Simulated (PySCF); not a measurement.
Input file:

```
{"job": {"kind": "uv", "xc": "B3LYP", "basis": "def2-SVPD", "nstates": 8, "ntriplets": 3}, "charge": -1, "multiplicity": 1}
B     -0.412800     1.012491    -0.778827
C     -1.155242    -0.158522    -0.162124
C     -0.405339    -1.017842     0.589322
N      0.917164    -0.891816     0.808468
C      1.494634     0.160013     0.234493
N      0.984580     1.096575    -0.512594
H     -0.925543     1.854003    -1.463128
H     -2.223162    -0.373557    -0.262919
H     -0.843487    -1.897881     1.081723
H      2.578078     0.221190     0.443060
```

Launched as:

```sh
OMP_NUM_THREADS=1 python probes_run.py task.json out
```

Geometry: GFN2-xTB.

The calculation used B3LYP/def2-SVPD, SCF density, gas phase (PySCF).

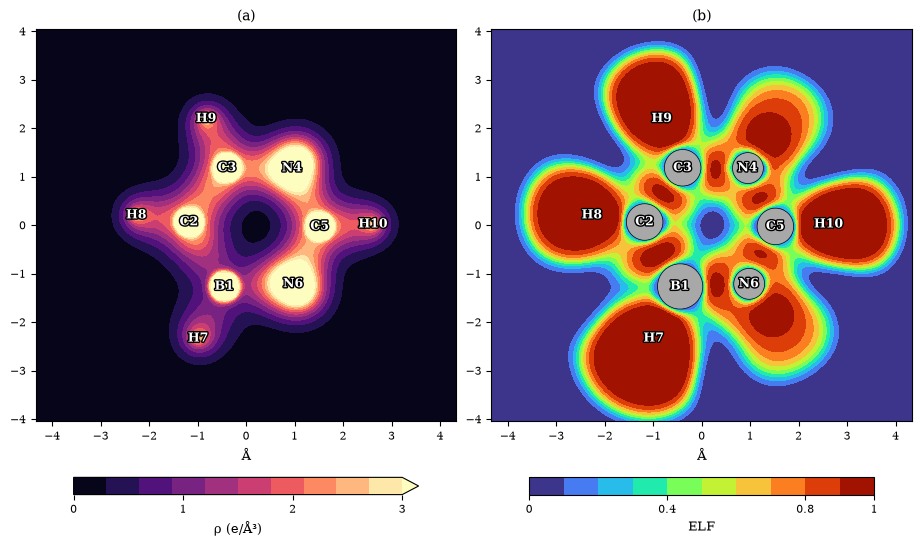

C₃H₄BN₂ (SMILES [bH-]1ccncn1) (charge −1). (a) total electron density; (b) electron localisation function on the molecular plane. Grey discs cover the atomic cores in the ELF map.

Read the bonding off the picture.

Atoms in the plane: B, C, N and H. C–N (1.30 Å): ρ is about 2.6 e/Å³ halfway; the ELF peaks at about 0.90 between the atoms, as expected for a covalent bond. C–C (1.37 Å): ρ at the midpoint is about 2.2 e/Å³; the ELF peaks at about 0.95 between the atoms; localised, covalent bonding. B–N (1.42 Å): ρ at the midpoint is about 1.9 e/Å³; the ELF peaks at about 0.95 between the atoms, as expected for a short, strongly polar bond. C–B (1.52 Å): the density is about 1.5 e/Å³ at the midpoint; the ELF peaks at about 0.95 between the atoms (a covalent bond). C–H (1.09 Å): ρ at the midpoint is about 1.9 e/Å³; the ELF climbs to about 1 towards the hydrogen, as it does in any bond to H (a covalent bond by its length). The ELF also peaks beside N6 and N4, away from the bonds: lone-pair regions.

Cost: the TDDFT B3LYP/def2-SVPD run behind this (10 atoms in its input) took 27 s of wall time on one thread of Arm Neoverse N1, with a peak memory of 0.63 GiB. The host was shared, so the time is rough.
